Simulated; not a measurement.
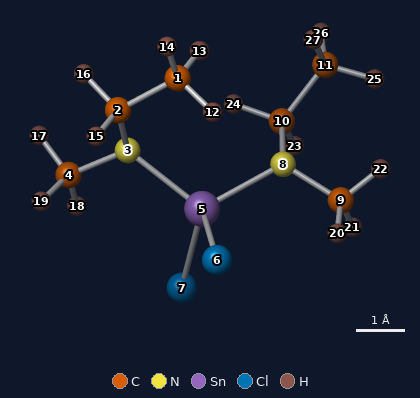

**Figure 1.** The input geometry (ball-and-stick view, seen at a tilt; atoms are numbered from 1 in the order of the input). Sticks mark near contacts.

Single-point calculation of C6H16Cl2N2Sn

System: C6H16Cl2N2Sn, SMILES CC[N](C)[Sn]([Cl])([Cl])[N](C)CC.
Method: RKS wB97X-V/def2-SVPD.

The geometry comes from this level: PBE0-D4/def2-TZVP.

The input:
```yaml
crystal:
  periodic: [false, false, false]
  atoms:
    - {symbol: C, position_ang: [-0.779287, 2.003495, -0.942234]}
    - {symbol: C, position_ang: [-1.041991, 2.245839, 0.527289]}
    - {symbol: N, position_ang: [-0.720759, 1.104193, 1.367924]}
    - {symbol: C, position_ang: [-1.112512, 1.315854, 2.747830]}
    - {symbol: Sn, position_ang: [1.023330, 0.167671, 1.037445]}
    - {symbol: Cl, position_ang: [2.813978, 1.617216, 0.681948]}
    - {symbol: Cl, position_ang: [1.525380, -1.035505, 2.976442]}
    - {symbol: N, position_ang: [0.958346, -1.025074, -0.561996]}
    - {symbol: C, position_ang: [2.199550, -1.641443, -0.984085]}
    - {symbol: C, position_ang: [-0.207885, -1.891919, -0.656333]}
    - {symbol: C, position_ang: [-0.628632, -2.144865, -2.094217]}
    - {symbol: H, position_ang: [0.283968, 1.852022, -1.154014]}
    - {symbol: H, position_ang: [-1.323804, 1.127134, -1.299387]}
    - {symbol: H, position_ang: [-1.098069, 2.869133, -1.525964]}
    - {symbol: H, position_ang: [-0.507209, 3.151465, 0.856787]}
    - {symbol: H, position_ang: [-2.111040, 2.453815, 0.671395]}
    - {symbol: H, position_ang: [-2.202087, 1.428626, 2.797125]}
    - {symbol: H, position_ang: [-0.837922, 0.461611, 3.367313]}
    - {symbol: H, position_ang: [-0.664702, 2.217676, 3.190788]}
    - {symbol: H, position_ang: [3.035282, -0.954990, -0.833496]}
    - {symbol: H, position_ang: [2.418300, -2.574569, -0.443494]}
    - {symbol: H, position_ang: [2.166240, -1.873029, -2.053359]}
    - {symbol: H, position_ang: [-0.025485, -2.855051, -0.152771]}
    - {symbol: H, position_ang: [-1.039585, -1.414922, -0.126864]}
    - {symbol: H, position_ang: [0.137661, -2.684233, -2.654026]}
    - {symbol: H, position_ang: [-1.538638, -2.749244, -2.118200]}
    - {symbol: H, position_ang: [-0.824130, -1.201208, -2.608150]}
basis:
  gaussian: {orbitals: def2-SVPD}
hamiltonian: {xc: {name: wB97X-V}}
scf: {lower_state_search: full}
multiplicity: 3
```

Command:
```bash
dft run in.yaml --threads 11 --pin off --events-out ev --progress --plain --max-ram 174080MiB --backend cuda --devices 0, --max-vram 75GiB
```

The program's output:
```
Error: YAML parse error: error: line 35 column 1: unknown field `multiplicity`, expected one of crystal, accuracy, basis, kpoints, hamiltonian, magnetization, projection, total_charge, correlation, batch, efield, external_charges, scf, relax, neb, saddle, md, ramp, phonons, dielectric, real_time, elastic, magnetic_configurations, gw, evaluate, workflow, output, checkpoint, execution
  --> <input>:35:1
   |
33 | hamiltonian: {xc: {name: wB97X-V}}
34 | scf: {lower_state_search: full}
35 | multiplicity: 3
   | ^ unknown field `multiplicity`, expected one of crystal, accuracy, basis, kpoints, hamiltonian, magnetization, projection, total_charge, correlation, batch, efield, external_charges, scf, relax, neb, saddle, md, ramp, phonons, dielectric, real_time, elastic, magnetic_configurations, gw, evaluate, workflow, output, checkpoint, execution
```

What the run reported:

| quantity | value |
| --- | --- |
| outcome | refused by the program |
| hardware | 11 CPU threads, shared host |

What went wrong:

The input was spoiled on purpose: key. The program refused the input: “YAML parse error: error: line 35 column 1: unknown field `multiplicity`, expected one of crystal, accuracy, basis, kpoints, hamiltonian, magnetization, projection, total_charge, correlation, batch, efield, external_charges, scf, relax, neb, saddle, md, ramp, phonons, dielectric, real_time, elastic, …”

The run behind this (27 atoms in its input) lasted 0.05 s of wall time on one NVIDIA H100 GPU, with 11 threads of AMD EPYC 7R13. The machine was shared, and the program was a development build.
